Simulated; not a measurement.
# Molecular dynamics, with input and output: BNH₃F (part 1 of 3)

BNH₃F, computed with RKS B3LYP-D4/def2-SVP.

It belongs to a series of runs on one base structure; here: dynamics from the highest image of the converged band. Figures and captions count atoms from 1; the log counts them from 0 in places.

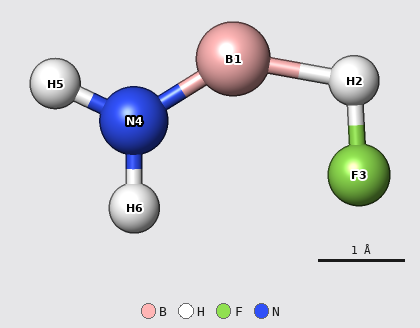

Fig. 1: The structure as given in the input (ball-and-stick view, seen on its broad side; atoms are numbered from 1 in the order of the input).

The input
```yaml
crystal:
  periodic: [false, false, false]
  atoms:
    - { symbol: B, position_ang: [-0.448216, -0.30092, 0.450328] }
    - { symbol: H, position_ang: [0.922766, -0.076032, 0.78985] }
    - { symbol: F, position_ang: [1.330027, 0.414195, -0.107652] }
    - { symbol: "N", position_ang: [-1.278049, -0.074087, -0.610534] }
    - { symbol: H, position_ang: [-2.256924, -0.342285, -0.608028] }
    - { symbol: H, position_ang: [-0.947706, 0.37913, -1.460163] }
basis:
  gaussian: { orbitals: def2-SVP }
hamiltonian:
  xc: b3lyp
  dispersion: d4
md:
  timestep: 0.5
  n_steps: 200
  ensemble: nve
  temperature: 300.0
  initial_velocities: maxwell_boltzmann
  seed: 3603
```

Run as:
```bash
dft run input.yaml --threads 1 --pin off --max-ram 2048MiB --backend cpu --events-out ev --progress --plain --runs-dir out
```

Output
```
Engine: dft, aarch64-unknown-linux-gnu
Functional definition: B3LYP
  parameter a0 = 0.2
  parameter ax = 0.72
  parameter ac = 0.81
  exchange = (1 - a0 - ax)*slater_x + ax*b88_x + a0*exact_x
  correlation = (1 - ac)*vwn_rpa_c + ac*lyp_c
633 factors; integrals over basis functions are off by at most 2.7e-4 eV
mean field evaluation 1: about -4920.6796 eV, gradient 5.6e1 eV
mean field evaluation 2: about -4910.0675 eV, gradient 9.2e1 eV
mean field evaluation 4: about -4926.4201 eV, gradient 5.9e0 eV
mean field evaluation 8: about -4926.4877 eV, gradient 1.0e-1 eV
mean field -4926.48777556 eV, -181.0450864586 hartree, gradient 4.0e-5 eV, S^2 0.000000; 0 other end points of the search recorded, 0 dependent functions left out
the calculation of the forces begins
reference -4926.48796533 eV, -181.0450934323 hartree; 12, 12 occupied and 45, 45 virtual orbitals, 633 factors
md step     0: t =     0.00 fs  T =   300.0 K  F+E_penalty+E_count = -4926.58163888 eV  E_kin = 0.155112 eV  conserved = -4926.42652688 eV  (24 SCF iters)
these checks for a lower state are left out or cut short: starts, cluster_reference, orbital_swaps, neighbouring_geometries, increment
633 factors; integrals over basis functions are off by at most 2.6e-4 eV
mean field evaluation 16: about -4926.4804 eV, gradient 1.1e0 eV
mean field -4926.48479553 eV, -181.0449769444 hartree, gradient 7.2e-5 eV, S^2 0.000000; 0 other end points of the search recorded, 0 dependent functions left out
the calculation of the forces begins
reference -4926.48498527 eV, -181.0449839171 hartree; 12, 12 occupied and 45, 45 virtual orbitals, 633 factors
md step     1: t =     0.50 fs  T =   294.9 K  F+E_penalty+E_count = -4926.57900302 eV  E_kin = 0.152499 eV  conserved = -4926.42650354 eV  (25 SCF iters, 3 dispersion substeps)
[... from here on the SCF iterations and repeated set-up lines of each step are left out, up to the last step ...]
md step     2: t =     1.00 fs  T =   280.8 K  F+E_penalty+E_count = -4926.57159910 eV  E_kin = 0.145203 eV  conserved = -4926.42639615 eV  (25 SCF iters, 3 dispersion substeps)
md step     3: t =     1.50 fs  T =   261.0 K  F+E_penalty+E_count = -4926.56119166 eV  E_kin = 0.134940 eV  conserved = -4926.42625211 eV  (24 SCF iters, 3 dispersion substeps)
md step     4: t =     2.00 fs  T =   239.7 K  F+E_penalty+E_count = -4926.55008954 eV  E_kin = 0.123948 eV  conserved = -4926.42614165 eV  (25 SCF iters, 3 dispersion substeps)
md step     5: t =     2.50 fs  T =   220.4 K  F+E_penalty+E_count = -4926.54007485 eV  E_kin = 0.113961 eV  conserved = -4926.42611397 eV  (25 SCF iters, 3 dispersion substeps)
md step     6: t =     3.00 fs  T =   204.0 K  F+E_penalty+E_count = -4926.53165580 eV  E_kin = 0.105492 eV  conserved = -4926.42616375 eV  (25 SCF iters, 3 dispersion substeps)
md step     7: t =     3.50 fs  T =   189.4 K  F+E_penalty+E_count = -4926.52413906 eV  E_kin = 0.097903 eV  conserved = -4926.42623643 eV  (25 SCF iters, 3 dispersion substeps)
md step     8: t =     4.00 fs  T =   174.4 K  F+E_penalty+E_count = -4926.51644399 eV  E_kin = 0.090175 eV  conserved = -4926.42626889 eV  (24 SCF iters, 3 dispersion substeps)
md step     9: t =     4.50 fs  T =   158.3 K  F+E_penalty+E_count = -4926.50806557 eV  E_kin = 0.081836 eV  conserved = -4926.42623005 eV  (25 SCF iters, 3 dispersion substeps)
md step    10: t =     5.00 fs  T =   142.0 K  F+E_penalty+E_count = -4926.49957387 eV  E_kin = 0.073440 eV  conserved = -4926.42613341 eV  (25 SCF iters, 3 dispersion substeps)
md step    11: t =     5.50 fs  T =   128.5 K  F+E_penalty+E_count = -4926.49243801 eV  E_kin = 0.066416 eV  conserved = -4926.42602162 eV  (24 SCF iters, 3 dispersion substeps)
md step    12: t =     6.00 fs  T =   120.8 K  F+E_penalty+E_count = -4926.48838579 eV  E_kin = 0.062445 eV  conserved = -4926.42594128 eV  (24 SCF iters, 3 dispersion substeps)
md step    13: t =     6.50 fs  T =   121.4 K  F+E_penalty+E_count = -4926.48867817 eV  E_kin = 0.062754 eV  conserved = -4926.42592397 eV  (24 SCF iters, 3 dispersion substeps)
md step    14: t =     7.00 fs  T =   130.8 K  F+E_penalty+E_count = -4926.49360014 eV  E_kin = 0.067621 eV  conserved = -4926.42597885 eV  (24 SCF iters, 3 dispersion substeps)
md step    15: t =     7.50 fs  T =   147.4 K  F+E_penalty+E_count = -4926.50230049 eV  E_kin = 0.076207 eV  conserved = -4926.42609379 eV  (25 SCF iters, 3 dispersion substeps)
md step    16: t =     8.00 fs  T =   167.8 K  F+E_penalty+E_count = -4926.51297888 eV  E_kin = 0.086740 eV  conserved = -4926.42623922 eV  (25 SCF iters, 3 dispersion substeps)
md step    17: t =     8.50 fs  T =   187.6 K  F+E_penalty+E_count = -4926.52335795 eV  E_kin = 0.096984 eV  conserved = -4926.42637387 eV  (25 SCF iters, 3 dispersion substeps)
md step    18: t =     9.00 fs  T =   202.9 K  F+E_penalty+E_count = -4926.53134360 eV  E_kin = 0.104890 eV  conserved = -4926.42645354 eV  (27 SCF iters, 3 dispersion substeps)
md step    19: t =     9.50 fs  T =   211.3 K  F+E_penalty+E_count = -4926.53572052 eV  E_kin = 0.109274 eV  conserved = -4926.42644612 eV  (25 SCF iters, 3 dispersion substeps)
md step    20: t =    10.00 fs  T =   213.3 K  F+E_penalty+E_count = -4926.53663796 eV  E_kin = 0.110287 eV  conserved = -4926.42635073 eV  (27 SCF iters, 3 dispersion substeps)
md step    21: t =    10.50 fs  T =   211.6 K  F+E_penalty+E_count = -4926.53559535 eV  E_kin = 0.109386 eV  conserved = -4926.42620936 eV  (27 SCF iters, 3 dispersion substeps)
md step    22: t =    11.00 fs  T =   210.2 K  F+E_penalty+E_count = -4926.53477346 eV  E_kin = 0.108678 eV  conserved = -4926.42609513 eV  (27 SCF iters, 3 dispersion substeps)
md step    23: t =    11.50 fs  T =   212.4 K  F+E_penalty+E_count = -4926.53591621 eV  E_kin = 0.109844 eV  conserved = -4926.42607266 eV  (27 SCF iters, 3 dispersion substeps)
md step    24: t =    12.00 fs  T =   218.9 K  F+E_penalty+E_count = -4926.53935188 eV  E_kin = 0.113194 eV  conserved = -4926.42615763 eV  (27 SCF iters, 3 dispersion substeps)
md step    25: t =    12.50 fs  T =   227.2 K  F+E_penalty+E_count = -4926.54375666 eV  E_kin = 0.117450 eV  conserved = -4926.42630695 eV  (27 SCF iters, 3 dispersion substeps)
md step    26: t =    13.00 fs  T =   232.8 K  F+E_penalty+E_count = -4926.54680564 eV  E_kin = 0.120357 eV  conserved = -4926.42644828 eV  (27 SCF iters, 3 dispersion substeps)
md step    27: t =    13.50 fs  T =   231.6 K  F+E_penalty+E_count = -4926.54627863 eV  E_kin = 0.119756 eV  conserved = -4926.42652263 eV  (27 SCF iters, 3 dispersion substeps)
md step    28: t =    14.00 fs  T =   221.4 K  F+E_penalty+E_count = -4926.54098629 eV  E_kin = 0.114478 eV  conserved = -4926.42650802 eV  (27 SCF iters, 3 dispersion substeps)
md step    29: t =    14.50 fs  T =   202.6 K  F+E_penalty+E_count = -4926.53114403 eV  E_kin = 0.104728 eV  conserved = -4926.42641593 eV  (27 SCF iters, 3 dispersion substeps)
md step    30: t =    15.00 fs  T =   177.8 K  F+E_penalty+E_count = -4926.51821574 eV  E_kin = 0.091940 eV  conserved = -4926.42627610 eV  (27 SCF iters, 3 dispersion substeps)
md step    31: t =    15.50 fs  T =   151.5 K  F+E_penalty+E_count = -4926.50445022 eV  E_kin = 0.078327 eV  conserved = -4926.42612326 eV  (27 SCF iters, 3 dispersion substeps)
md step    32: t =    16.00 fs  T =   128.3 K  F+E_penalty+E_count = -4926.49230916 eV  E_kin = 0.066316 eV  conserved = -4926.42599324 eV  (26 SCF iters, 3 dispersion substeps)
md step    33: t =    16.50 fs  T =   112.1 K  F+E_penalty+E_count = -4926.48387512 eV  E_kin = 0.057955 eV  conserved = -4926.42592048 eV  (27 SCF iters, 3 dispersion substeps)
md step    34: t =    17.00 fs  T =   105.2 K  F+E_penalty+E_count = -4926.48030360 eV  E_kin = 0.054375 eV  conserved = -4926.42592904 eV  (22 SCF iters, 3 dispersion substeps)
md step    35: t =    17.50 fs  T =   107.2 K  F+E_penalty+E_count = -4926.48146499 eV  E_kin = 0.055447 eV  conserved = -4926.42601770 eV  (22 SCF iters, 3 dispersion substeps)
md step    36: t =    18.00 fs  T =   115.7 K  F+E_penalty+E_count = -4926.48599373 eV  E_kin = 0.059844 eV  conserved = -4926.42614973 eV  (22 SCF iters, 3 dispersion substeps)
md step    37: t =    18.50 fs  T =   126.9 K  F+E_penalty+E_count = -4926.49187078 eV  E_kin = 0.065607 eV  conserved = -4926.42626335 eV  (27 SCF iters, 3 dispersion substeps)
md step    38: t =    19.00 fs  T =   137.5 K  F+E_penalty+E_count = -4926.49737261 eV  E_kin = 0.071071 eV  conserved = -4926.42630175 eV  (27 SCF iters, 3 dispersion substeps)
md step    39: t =    19.50 fs  T =   146.4 K  F+E_penalty+E_count = -4926.50192191 eV  E_kin = 0.075673 eV  conserved = -4926.42624859 eV  (25 SCF iters, 3 dispersion substeps)
md step    40: t =    20.00 fs  T =   155.1 K  F+E_penalty+E_count = -4926.50631893 eV  E_kin = 0.080177 eV  conserved = -4926.42614225 eV  (27 SCF iters, 3 dispersion substeps)
md step    41: t =    20.50 fs  T =   166.5 K  F+E_penalty+E_count = -4926.51215615 eV  E_kin = 0.086102 eV  conserved = -4926.42605366 eV  (27 SCF iters, 3 dispersion substeps)
md step    42: t =    21.00 fs  T =   183.2 K  F+E_penalty+E_count = -4926.52075471 eV  E_kin = 0.094715 eV  conserved = -4926.42603964 eV  (27 SCF iters, 3 dispersion substeps)
md step    43: t =    21.50 fs  T =   205.4 K  F+E_penalty+E_count = -4926.53231451 eV  E_kin = 0.106208 eV  conserved = -4926.42610647 eV  (27 SCF iters, 3 dispersion substeps)
md step    44: t =    22.00 fs  T =   231.3 K  F+E_penalty+E_count = -4926.54581283 eV  E_kin = 0.119600 eV  conserved = -4926.42621239 eV  (26 SCF iters, 3 dispersion substeps)
md step    45: t =    22.50 fs  T =   257.8 K  F+E_penalty+E_count = -4926.55962018 eV  E_kin = 0.133317 eV  conserved = -4926.42630323 eV  (26 SCF iters, 3 dispersion substeps)
md step    46: t =    23.00 fs  T =   282.3 K  F+E_penalty+E_count = -4926.57231873 eV  E_kin = 0.145971 eV  conserved = -4926.42634813 eV  (27 SCF iters, 3 dispersion substeps)
md step    47: t =    23.50 fs  T =   303.3 K  F+E_penalty+E_count = -4926.58318742 eV  E_kin = 0.156837 eV  conserved = -4926.42635086 eV  (27 SCF iters, 3 dispersion substeps)
md step    48: t =    24.00 fs  T =   320.7 K  F+E_penalty+E_count = -4926.59216747 eV  E_kin = 0.165830 eV  conserved = -4926.42633730 eV  (26 SCF iters, 3 dispersion substeps)
md step    49: t =    24.50 fs  T =   334.9 K  F+E_penalty+E_count = -4926.59948580 eV  E_kin = 0.173152 eV  conserved = -4926.42633346 eV  (25 SCF iters, 3 dispersion substeps)
md step    50: t =    25.00 fs  T =   346.0 K  F+E_penalty+E_count = -4926.60525977 eV  E_kin = 0.178910 eV  conserved = -4926.42634946 eV  (26 SCF iters, 3 dispersion substeps)
md step    51: t =    25.50 fs  T =   353.8 K  F+E_penalty+E_count = -4926.60932987 eV  E_kin = 0.182954 eV  conserved = -4926.42637604 eV  (26 SCF iters, 3 dispersion substeps)
md step    52: t =    26.00 fs  T =   357.8 K  F+E_penalty+E_count = -4926.61138239 eV  E_kin = 0.184990 eV  conserved = -4926.42639273 eV  (26 SCF iters, 3 dispersion substeps)
md step    53: t =    26.50 fs  T =   357.5 K  F+E_penalty+E_count = -4926.61123884 eV  E_kin = 0.184855 eV  conserved = -4926.42638370 eV  (27 SCF iters, 3 dispersion substeps)
md step    54: t =    27.00 fs  T =   353.4 K  F+E_penalty+E_count = -4926.60908390 eV  E_kin = 0.182734 eV  conserved = -4926.42634969 eV  (28 SCF iters, 3 dispersion substeps)
md step    55: t =    27.50 fs  T =   346.5 K  F+E_penalty+E_count = -4926.60545884 eV  E_kin = 0.179154 eV  conserved = -4926.42630532 eV  (27 SCF iters, 3 dispersion substeps)
md step    56: t =    28.00 fs  T =   338.1 K  F+E_penalty+E_count = -4926.60105539 eV  E_kin = 0.174792 eV  conserved = -4926.42626376 eV  (27 SCF iters, 3 dispersion substeps)
md step    57: t =    28.50 fs  T =   329.4 K  F+E_penalty+E_count = -4926.59652834 eV  E_kin = 0.170303 eV  conserved = -4926.42622492 eV  (27 SCF iters, 3 dispersion substeps)
md step    58: t =    29.00 fs  T =   321.6 K  F+E_penalty+E_count = -4926.59248403 eV  E_kin = 0.166300 eV  conserved = -4926.42618383 eV  (24 SCF iters, 3 dispersion substeps)
md step    59: t =    29.50 fs  T =   316.0 K  F+E_penalty+E_count = -4926.58952854 eV  E_kin = 0.163380 eV  conserved = -4926.42614837 eV  (25 SCF iters, 3 dispersion substeps)
md step    60: t =    30.00 fs  T =   313.3 K  F+E_penalty+E_count = -4926.58814038 eV  E_kin = 0.162001 eV  conserved = -4926.42613929 eV  (26 SCF iters, 3 dispersion substeps)
md step    61: t =    30.50 fs  T =   313.7 K  F+E_penalty+E_count = -4926.58838534 eV  E_kin = 0.162219 eV  conserved = -4926.42616620 eV  (26 SCF iters, 3 dispersion substeps)
md step    62: t =    31.00 fs  T =   316.4 K  F+E_penalty+E_count = -4926.58980234 eV  E_kin = 0.163592 eV  conserved = -4926.42621004 eV  (26 SCF iters, 3 dispersion substeps)
md step    63: t =    31.50 fs  T =   320.0 K  F+E_penalty+E_count = -4926.59170164 eV  E_kin = 0.165467 eV  conserved = -4926.42623416 eV  (27 SCF iters, 3 dispersion substeps)
md step    64: t =    32.00 fs  T =   323.9 K  F+E_penalty+E_count = -4926.59370861 eV  E_kin = 0.167494 eV  conserved = -4926.42621427 eV  (27 SCF iters, 3 dispersion substeps)
md step    65: t =    32.50 fs  T =   328.7 K  F+E_penalty+E_count = -4926.59612671 eV  E_kin = 0.169970 eV  conserved = -4926.42615651 eV  (27 SCF iters, 3 dispersion substeps)
md step    66: t =    33.00 fs  T =   336.1 K  F+E_penalty+E_count = -4926.59984575 eV  E_kin = 0.173753 eV  conserved = -4926.42609252 eV  (26 SCF iters, 3 dispersion substeps)
md step    67: t =    33.50 fs  T =   347.7 K  F+E_penalty+E_count = -4926.60586057 eV  E_kin = 0.179800 eV  conserved = -4926.42606015 eV  (25 SCF iters, 3 dispersion substeps)
md step    68: t =    34.00 fs  T =   364.8 K  F+E_penalty+E_count = -4926.61468306 eV  E_kin = 0.188597 eV  conserved = -4926.42608568 eV  (26 SCF iters, 3 dispersion substeps)
md step    69: t =    34.50 fs  T =   386.3 K  F+E_penalty+E_count = -4926.62592588 eV  E_kin = 0.199751 eV  conserved = -4926.42617442 eV  (25 SCF iters, 3 dispersion substeps)
md step    70: t =    35.00 fs  T =   409.8 K  F+E_penalty+E_count = -4926.63821384 eV  E_kin = 0.211905 eV  conserved = -4926.42630916 eV  (26 SCF iters, 3 dispersion substeps)
md step    71: t =    35.50 fs  T =   431.3 K  F+E_penalty+E_count = -4926.64945483 eV  E_kin = 0.223001 eV  conserved = -4926.42645377 eV  (27 SCF iters, 3 dispersion substeps)
md step    72: t =    36.00 fs  T =   446.5 K  F+E_penalty+E_count = -4926.65741049 eV  E_kin = 0.230849 eV  conserved = -4926.42656194 eV  (27 SCF iters, 3 dispersion substeps)
md step    73: t =    36.50 fs  T =   452.2 K  F+E_penalty+E_count = -4926.66042122 eV  E_kin = 0.233829 eV  conserved = -4926.42659208 eV  (27 SCF iters, 3 dispersion substeps)
md step    74: t =    37.00 fs  T =   447.8 K  F+E_penalty+E_count = -4926.65804412 eV  E_kin = 0.231517 eV  conserved = -4926.42652712 eV  (28 SCF iters, 3 dispersion substeps)
md step    75: t =    37.50 fs  T =   435.0 K  F+E_penalty+E_count = -4926.65130464 eV  E_kin = 0.224916 eV  conserved = -4926.42638846 eV  (28 SCF iters, 3 dispersion substeps)
md step    76: t =    38.00 fs  T =   418.0 K  F+E_penalty+E_count = -4926.64235102 eV  E_kin = 0.216117 eV  conserved = -4926.42623381 eV  (27 SCF iters, 3 dispersion substeps)
md step    77: t =    38.50 fs  T =   401.2 K  F+E_penalty+E_count = -4926.63356287 eV  E_kin = 0.207431 eV  conserved = -4926.42613190 eV  (24 SCF iters, 3 dispersion substeps)
md step    78: t =    39.00 fs  T =   387.5 K  F+E_penalty+E_count = -4926.62649983 eV  E_kin = 0.200373 eV  conserved = -4926.42612645 eV  (27 SCF iters, 3 dispersion substeps)
md step    79: t =    39.50 fs  T =   377.2 K  F+E_penalty+E_count = -4926.62123327 eV  E_kin = 0.195022 eV  conserved = -4926.42621145 eV  (28 SCF iters, 3 dispersion substeps)
md step    80: t =    40.00 fs  T =   367.7 K  F+E_penalty+E_count = -4926.61643656 eV  E_kin = 0.190103 eV  conserved = -4926.42633382 eV  (28 SCF iters, 3 dispersion substeps)
md step    81: t =    40.50 fs  T =   355.4 K  F+E_penalty+E_count = -4926.61019097 eV  E_kin = 0.183767 eV  conserved = -4926.42642348 eV  (28 SCF iters, 3 dispersion substeps)
md step    82: t =    41.00 fs  T =   337.7 K  F+E_penalty+E_count = -4926.60105981 eV  E_kin = 0.174629 eV  conserved = -4926.42643100 eV  (28 SCF iters, 3 dispersion substeps)
md step    83: t =    41.50 fs  T =   314.3 K  F+E_penalty+E_count = -4926.58886693 eV  E_kin = 0.162519 eV  conserved = -4926.42634811 eV  (28 SCF iters, 3 dispersion substeps)
md step    84: t =    42.00 fs  T =   287.5 K  F+E_penalty+E_count = -4926.57484977 eV  E_kin = 0.148646 eV  conserved = -4926.42620420 eV  (28 SCF iters, 3 dispersion substeps)
md step    85: t =    42.50 fs  T =   261.4 K  F+E_penalty+E_count = -4926.56122444 eV  E_kin = 0.135177 eV  conserved = -4926.42604698 eV  (28 SCF iters, 3 dispersion substeps)
md step    86: t =    43.00 fs  T =   240.8 K  F+E_penalty+E_count = -4926.55044781 eV  E_kin = 0.124526 eV  conserved = -4926.42592231 eV  (22 SCF iters, 3 dispersion substeps)
md step    87: t =    43.50 fs  T =   229.4 K  F+E_penalty+E_count = -4926.54448493 eV  E_kin = 0.118622 eV  conserved = -4926.42586330 eV  (22 SCF iters, 3 dispersion substeps)
```

Time and hardware: the B3LYP-D4/def2-SVP dynamics run behind this (6 atoms in its input) needed 4.2 min on one thread of Arm Neoverse V1, with a peak memory of 0.099 GiB. The host was shared, so the time is rough. The program was a development build.
